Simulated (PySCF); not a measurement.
**Run report: C₂H₈O₂SSi₂, NMR shielding calculation**

C₂H₈O₂SSi₂, SMILES CC(=O)[SiH2]O[SiH2]S, computed with GIAO mPW1PW91/pcSseg-1 NMR shielding, non-relativistic, IEF-PCM acetone (PySCF 2.14.0).

The geometry comes from this level: GFN2-xTB. Figures and captions count atoms from 1; the log counts them from 0 in places.

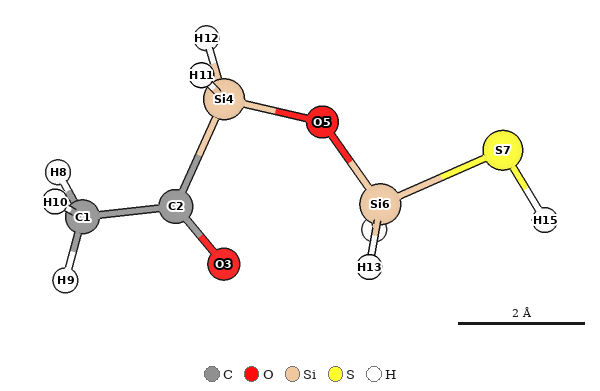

The structure (ball-and-stick view, seen at a tilt; atoms are numbered from 1 in the order of the input).

## Input file
```
{"job": {"xc": "mPW1PW91", "basis": "pcSseg-1", "solvent": "acetone", "kind": "nmr", "pop": false}, "charge": 0, "multiplicity": 1}
C      2.404464     0.809159     1.195330
C      1.133319     0.443624     0.488181
O      0.862987     0.871201    -0.615641
Si    -0.141721    -0.739718     1.316394
O     -1.277062    -0.794535     0.177661
Si    -1.529486    -0.153836    -1.301387
S     -3.442388    -1.027947    -1.756169
H      2.946130    -0.102163     1.438838
H      3.026589     1.462841     0.587673
H      2.153781     1.302000     2.132409
H     -0.703814    -0.128066     2.512968
H      0.429490    -2.070497     1.474244
H     -1.723376     1.281565    -1.216605
H     -0.580281    -0.680353    -2.264013
H     -3.563046    -0.465286    -2.947711
```

The first line tells a small driver script what to run in PySCF; the rest is the geometry in Å.

Launched with:
```bash
OMP_NUM_THREADS=1 python <driver script> task.json out
```

## Log
```
coarse grid: 14176 points
cycle   1  E = -1208.4160965633  dE =  8.525e-01  |g| = 1.027e+00  |ddm| = 3.567e+00
cycle   2  E = -1207.9617125470  dE =  4.544e-01  |g| = 1.853e+00  |ddm| = 2.138e+00
cycle   3  E = -1208.6026536332  dE = -6.409e-01  |g| = 2.036e-01  |ddm| = 1.555e+00
cycle   4  E = -1208.6098686931  dE = -7.215e-03  |g| = 9.298e-02  |ddm| = 1.991e-01
cycle   5  E = -1208.6112538624  dE = -1.385e-03  |g| = 2.839e-02  |ddm| = 7.533e-02
cycle   6  E = -1208.6114180293  dE = -1.642e-04  |g| = 3.514e-03  |ddm| = 2.691e-02
cycle   7  E = -1208.6114202617  dE = -2.232e-06  |g| = 9.273e-04  |ddm| = 3.437e-03
final grid: 123408 points
cycle   8  E = -1208.6726314770  dE = -1.566e-05  |g| = 9.329e-03  |ddm| = 2.251e-02
cycle   9  E = -1208.6726000623  dE =  3.141e-05  |g| = 1.609e-02  |ddm| = 1.645e-02
cycle  10  E = -1208.6726470956  dE = -4.703e-05  |g| = 1.852e-03  |ddm| = 1.072e-02
cycle  11  E = -1208.6726477450  dE = -6.494e-07  |g| = 2.855e-04  |ddm| = 1.439e-03
cycle  12  E = -1208.6726477569  dE = -1.194e-08  |g| = 1.128e-04  |ddm| = 2.815e-04
cycle  13  E = -1208.6726477593  dE = -2.396e-09  |g| = 1.852e-05  |ddm| = 9.925e-05
cycle  14  E = -1208.6726477594  dE = -8.504e-11  |g| = 4.715e-06  |ddm| = 1.966e-05
```

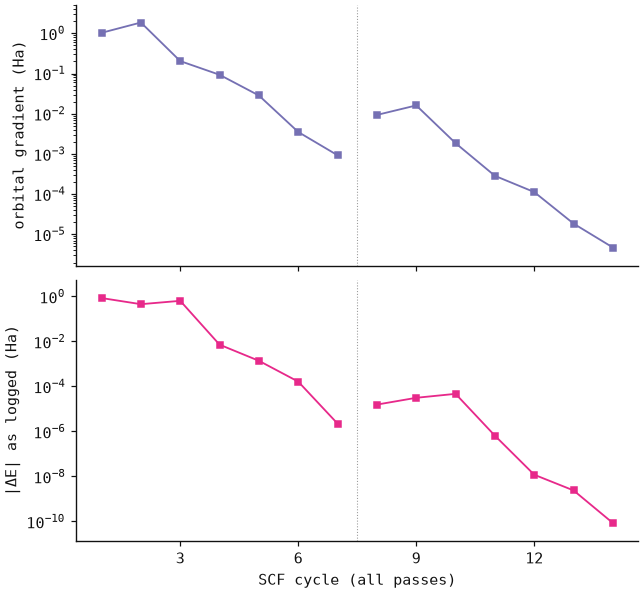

Convergence of the self-consistent field: orbital gradient and size of the energy change against the SCF cycle. The dotted line marks the change from a coarse to the final integration grid. The first 7 cycles use a coarse grid, the final grid takes over at cycle 8, and the field converges after 14 cycles in all.

```
converged SCF energy = -1208.6726477594

GIAO shielding tensors (ppm)
atom      isotropic    diamagn.    paramagn.     s11        s22        s33       span
  0 C      147.740     252.386    -104.646    110.309    142.342    190.568     80.259
  1 C      -68.997     257.795    -326.793   -197.872   -114.555    105.435    303.307
  2 O     -406.582     405.680    -812.262  -1119.536   -445.666    345.456   1464.992
  3 Si     391.636     882.368    -490.732    340.870    367.160    466.878    126.008
  4 O      320.311     401.170     -80.858    282.640    326.204    352.089     69.449
  5 Si     370.027     878.681    -508.654    350.890    353.083    406.109     55.220
  6 S      735.709    1057.348    -321.639    634.703    676.884    895.539    260.837
  7 H       28.911      28.768       0.143     26.251     28.496     31.986      5.735
  8 H       29.285      28.744       0.541     26.263     27.608     33.985      7.722
  9 H       28.953      28.641       0.312     26.307     28.395     32.157      5.849
 10 H       26.673      30.299      -3.626     22.683     25.676     31.660      8.976
 11 H       26.679      30.352      -3.673     22.681     25.685     31.671      8.990
 12 H       25.948      30.919      -4.971     21.429     25.827     30.590      9.161
 13 H       25.941      30.991      -5.050     21.413     25.822     30.589      9.176
 14 H       31.336      28.581       2.755     23.708     26.505     43.796     20.088
```

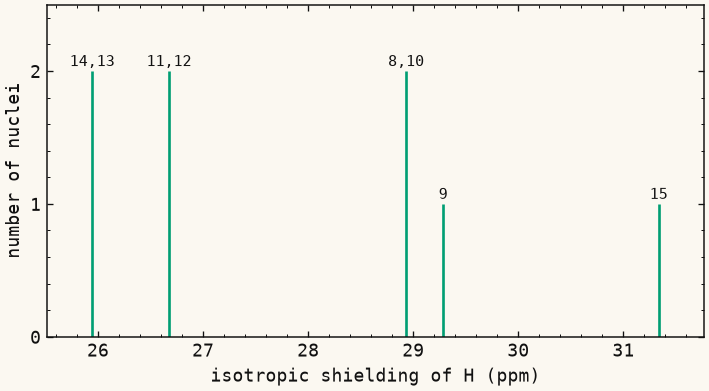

Isotropic shieldings of the hydrogen nuclei in this fixed geometry, labelled by atom number; shielding grows to the right, so chemical shift grows to the left. The least shielded is H14 (25.9 ppm), the most shielded H15 (31.3 ppm).

## Summary

| quantity | value |
| --- | --- |
| outcome | converged |
| total energy | −1208.672648 hartree |
| HOMO | −7.24 eV |
| LUMO | −1.26 eV |
| dipole moment | 5.41 D |
| isotropic shielding, C | −69.0 to 147.7 ppm |
| isotropic shielding, O | −406.6 to 320.3 ppm |
| isotropic shielding, Si | 370.0 to 391.6 ppm |
| isotropic shielding, S | 735.7 ppm |
| isotropic shielding, H | 25.9 to 31.3 ppm |
| hardware | 1 CPU thread, shared host |
| wall time | 25 s |
| peak memory | 1 GiB |

Hardware: one thread of Intel Xeon Platinum 8581C. The machine was shared with other jobs.
